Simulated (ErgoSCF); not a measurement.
# SnO (tin(ii) oxide) at 4 levels

Wanted: a comparison of 4 runs (HF/STO-3G, HF/3-21G, UKT3/STO-3G, CAM-B3LYP/3-21G) of SnO (tin(ii) oxide). 

Program for the calculation: ErgoSCF 3.8.

6 further runs of the same task are left out: 3 that didn't finish, 3 set aside as unsound or not needed.

**1. Starting point**

SnO: 2 atoms, total charge 0, spin state singlet. As SMILES, `[O]=[Sn]`. Geometry: a GFN2-xTB relaxation, a rough one for these elements and not checked as a minimum.

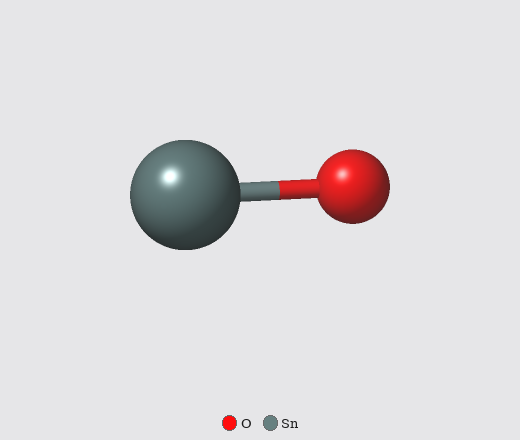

The structure, seen from a chosen angle (oxygen red, tin teal).

**2. The energy at HF/STO-3G (run 1)**

molecule.xyz reads:

```xyz
2

O      0.000000     0.000000     0.000000
Sn     0.000000     0.000000     1.803580
```

input.ego reads:

```
set_nthreads(1)
molecule "molecule.xyz"
tmpdir = "."
scf.max_number_of_iterations = 120
scf.use_diagonalization = 1
basis = "STO-3G"
scf.output_mulliken_pop = 1
run "HF"
```

The basis set STO-3G is read from a file made from the Basis Set Exchange's data (not shown).

Launch:

```sh
ergo input.ego
```

Standard output:

```text
[...]
INSC SCF_general constructor, number of basis functions: 32
[...]
INSC Energy   1 =      -6260.22898045042
[...]
INDE E_LUMO =          0.21671350908
[...]
INSC Energy  20 =      -6037.04864232982  ( diff      0.000000000003638 )
[...]
RESC CONVERGED after  20 iterations.
RESC FINAL ENERGY:      -6037.04864232982
[...]
INSC SCF: dipole_moment_x [atomic units] =      -0.00000000
INSC SCF: dipole_moment_y [atomic units] =      -0.00000000
INSC SCF: dipole_moment_z [atomic units] =       0.71614439
[...]
```

It took 4.2 s on 1 thread of Arm Neoverse V2, shared host; peak memory 0.26 GiB.

**3. A single-point energy at HF/3-21G (run 2)**

ergo.in reads:

```
set_nthreads(1)
molecule_inline Angstrom
O      0.000000     0.000000     0.000000
Sn     0.000000     0.000000     1.803580
EOF
tmpdir = "."
scf.use_diagonalization = 1
scf.output_mulliken_pop = 1
scf.max_number_of_iterations = 120
basis = "3-21G"
run "HF"
```

The basis set 3-21G is read from a file made from the Basis Set Exchange's data (not shown).

Launch:

```sh
ergo ergo.in
```

Standard output:

```text
[...]
INSC SCF_general constructor, number of basis functions: 40
[...]
INSC Energy   1 =      -5253.72950892883
[...]
INDE E_LUMO =          0.03416392611
[...]
INSC Energy  17 =      -6070.68915905014  ( diff      0.000000000001819 )
[...]
RESC CONVERGED after  17 iterations.
RESC FINAL ENERGY:      -6070.68915905014
[...]
INSC SCF: dipole_moment_x [atomic units] =      -0.00000000
INSC SCF: dipole_moment_y [atomic units] =      -0.00000000
INSC SCF: dipole_moment_z [atomic units] =       1.46878133
[...]
```

It took 4.2 s on 1 thread of Arm Neoverse V2, shared host; peak memory 0.26 GiB.

Run 3 isn't shown in full; the table further down has it.

**4. The energy at CAM-B3LYP/3-21G (run 4)**

job.ego reads:

```
# OSn
set_nthreads("env")
XC.type = "Turbo"
scf.max_number_of_iterations = 67
scf.max_no_of_diis_matrices = 4
spin_polarization = 0
scf.output_mulliken_pop = 1
charge = 0
scf.use_diagonalization = 1
basis = "3-21G"
tmpdir = "."
molecule_inline
O      0.00000000     0.00000000     0.00000000
Sn     0.00000000     0.00000000     3.40827224
EOF
run "Camb3lyp"
```

The basis set 3-21G is read from a file made from the Basis Set Exchange's data (not shown).

Launch:

```sh
ergo job.ego
```

Standard output:

```text
[...]
INSC SCF_general constructor, number of basis functions: 40
[...]
INSC Energy   1 =      -5263.12962548013
[...]
INDE E_LUMO =         -0.02767262800
[...]
INSC Energy  30 =      -6073.80695861801  ( diff      0.000000000001819 )
[...]
RESC CONVERGED after  30 iterations.
RESC FINAL ENERGY:      -6073.80695861801
[...]
INSC SCF: dipole_moment_x [atomic units] =      -0.00000000
INSC SCF: dipole_moment_y [atomic units] =      -0.00000000
INSC SCF: dipole_moment_z [atomic units] =       1.07315685
[...]
```

Run time: 8.7 s. Hardware: 1 thread of Arm Neoverse V2, shared host; peak memory 0.26 GiB.

**5. Overview of the runs**

```csv
run,level,solver,iteration cap,energy (Eh),dipole moment (D),wall time
1,HF/STO-3G,diagonalisation,120,-6037.048642,1.82,4.2 s
2,HF/3-21G,diagonalisation,120,-6070.689159,3.73,4.2 s
3,UKT3/STO-3G,purification,150,-6056.382888,1.02,3.9 s
4,CAM-B3LYP/3-21G,diagonalisation,67,-6073.806959,2.73,8.7 s
```

**6. Outcome**

```
            quantity           value
 run 4: total energy  -6073.80696 Eh
run 4: dipole moment          2.73 D
```

The dipole moment (its size) runs from 1.02 D (UKT3/STO-3G) to 3.73 D (HF/3-21G). The two ends differ in method and basis. Totals of different functionals can't be ranked against each other. In runs 1, 3 the basis is minimal, so the values are rough. In runs 1, 2, 3, 4 relativity is left out where basis or elements ask for it. All runs together took 21 s, the longest 8.7 s.
